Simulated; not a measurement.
# Bands of WS₂ along high-symmetry lines

WS₂, hexagonal, space group P6₃/mmc (No. 194), with a = 3.115 Å and c = 11.777 Å. The bands below were calculated with the PBEsol functional (a plane-wave cutoff of 420 eV and 12 × 12 × 2 k-points). Dots are the computed points. Zero is the top of the valence band.

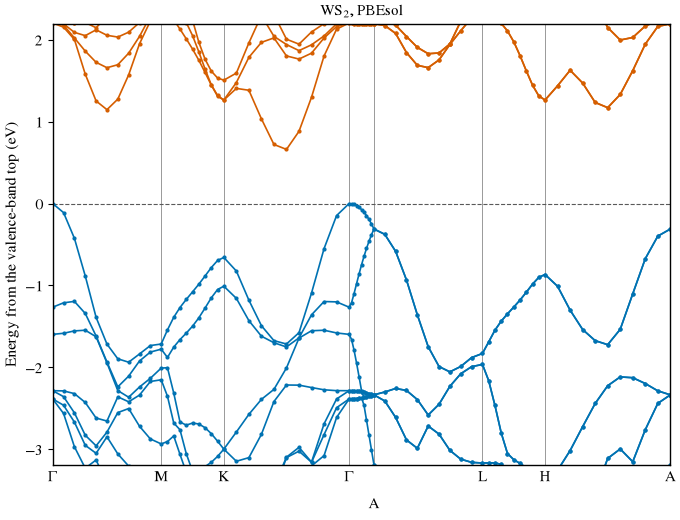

**Where on the path is the highest filled state?** At Γ.

**Where does the lowest empty state lie?** Between K and Γ (about 50 % of the way from K).

**Is the gap on this path direct, and how large is it?** Indirect, 0.66 eV; the smallest vertical gap is 1.92 eV.

Spin–orbit coupling is left out; with W in the crystal it would split and shift some of these bands, gaps included.

Cost of the run (SCF and bands, PBEsol, WS2, 6 atoms, k-mesh 12×12×2, cutoff 420 eV): 6.6 s of wall time on 1 × NVIDIA H100 80GB HBM3 (shared by up to 6 runs) with 2 threads of AMD EPYC 7R13 (Zen 3), shared host.
